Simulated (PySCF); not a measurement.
C$_{5}$H$_{13}$ClOSi

Input file:

```
{"job": {"kind": "nmr", "xc": "PBE0", "basis": "pcSseg-1"}, "charge": 0, "multiplicity": 1}
C      2.300561     0.840483     0.395208
C      2.134875    -0.541497    -0.232673
Si     0.603501    -0.668029    -1.357285
Cl     0.522749    -2.545099    -2.134193
C     -1.019450    -0.377168    -0.368860
C     -1.159840    -1.258722     0.873096
O     -0.973119     1.011615    -0.058880
C     -2.194821     1.571450     0.349291
H      1.400351     1.124690     0.932231
H      2.479817     1.588785    -0.372211
H      3.140389     0.851371     1.087665
H      2.071793    -1.289230     0.562181
H      3.031976    -0.785378    -0.805728
H      0.648837     0.285914    -2.465021
H     -1.890287    -0.561236    -1.020220
H     -2.130670    -1.125834     1.347788
H     -0.385361    -1.010790     1.595223
H     -1.058077    -2.303476     0.589811
H     -2.986940     1.363188    -0.380764
H     -2.034737     2.646732     0.412696
H     -2.510467     1.199174     1.330028
```

Launched as:

```sh
OMP_NUM_THREADS=1 python probes_run.py task.json out
```

Geometry: GFN2-xTB.

Method: PBE0/pcSseg-1, SCF density, gas phase, non-relativistic (PySCF).

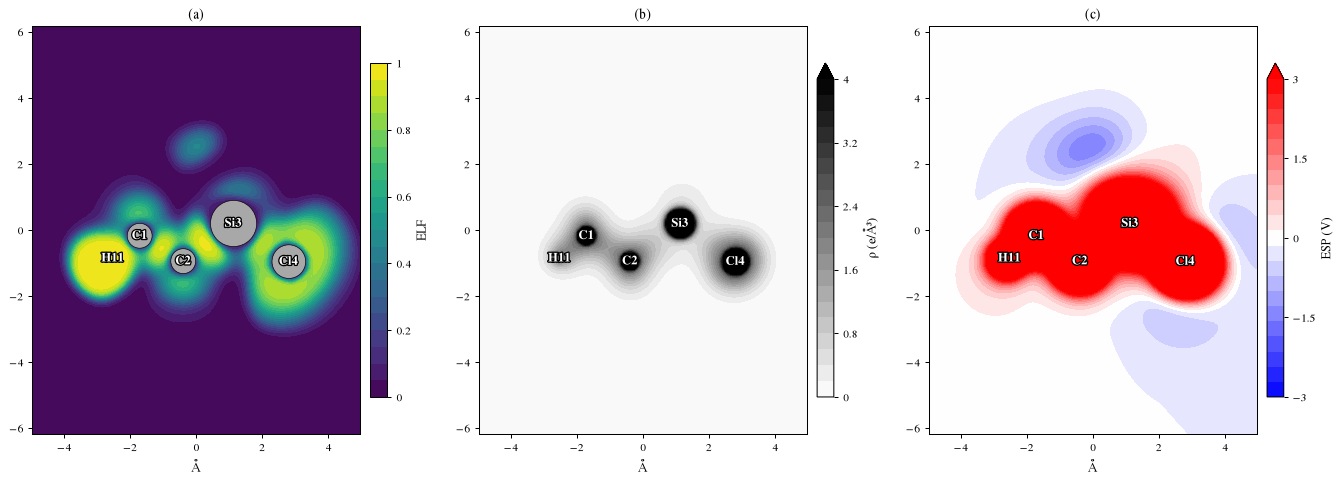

Figure 1. (a) electron localisation function; (b) total electron density; (c) molecular electrostatic potential on the plane of atoms C2, Si3 and Cl4. Grey discs cover the atomic cores in the ELF map.

Describe what can be read from this map.

Answer.
- Atoms in the plane: C, Si, Cl and H.
- C–C (1.53 Å): the density is about 1.6 e/Å³ at the midpoint; the ELF peaks at about 0.95 between the atoms (a shared electron pair).
- C–Si (1.90 Å): the density is about 0.93 e/Å³ at the midpoint; the ELF peaks at about 0.95 between the atoms (a covalent bond).
- Si–Cl (2.03 Å): ρ is about 0.93 e/Å³ halfway; the ELF peaks at about 0.90 between the atoms; a polar covalent bond.
- C–H (1.09 Å): ρ is about 2 e/Å³ halfway; the ELF climbs to about 1 towards the hydrogen, as it does in any bond to H: a covalent bond by its length.
- The ELF also peaks beside Cl4, away from the bonds: lone-pair regions.
- In this plane, outside the dense part of the molecule, the potential is most negative (−1.6 V) near O7, which lies off the plane.

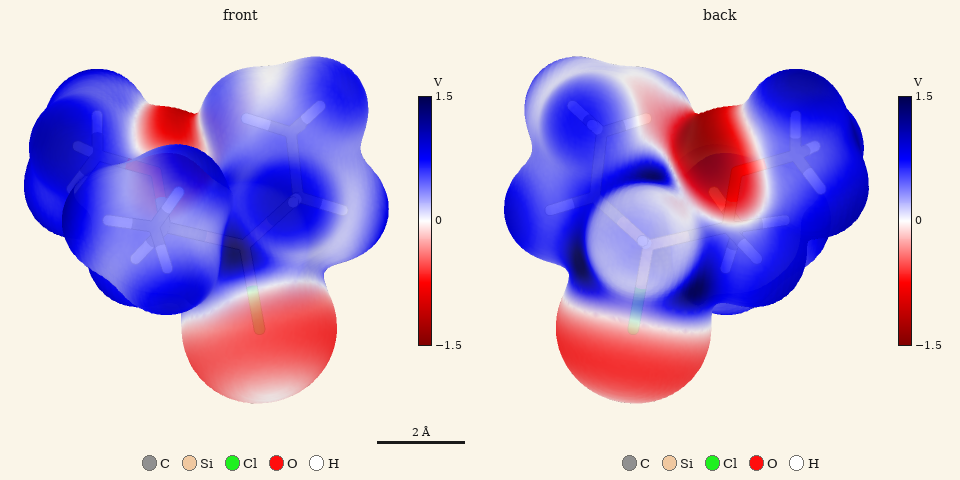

Figure 2. The molecular electrostatic potential painted on the density surface at 0.004 e/bohr³, seen from the front and from behind; red is negative and blue positive.

Where is the surface potential most negative and most positive?

Answer. The most negative region (about −1.4 V) lies over O7, the most positive (about +1.4 V) over Si3. O7 is a likely acceptor of a hydrogen bond.

The PBE0/pcSseg-1 NMR shielding run behind this (21 atoms in its input) took 42 s of wall time on one thread of Arm Neoverse V2, with a peak memory of 1 GiB. The host was shared with other jobs.
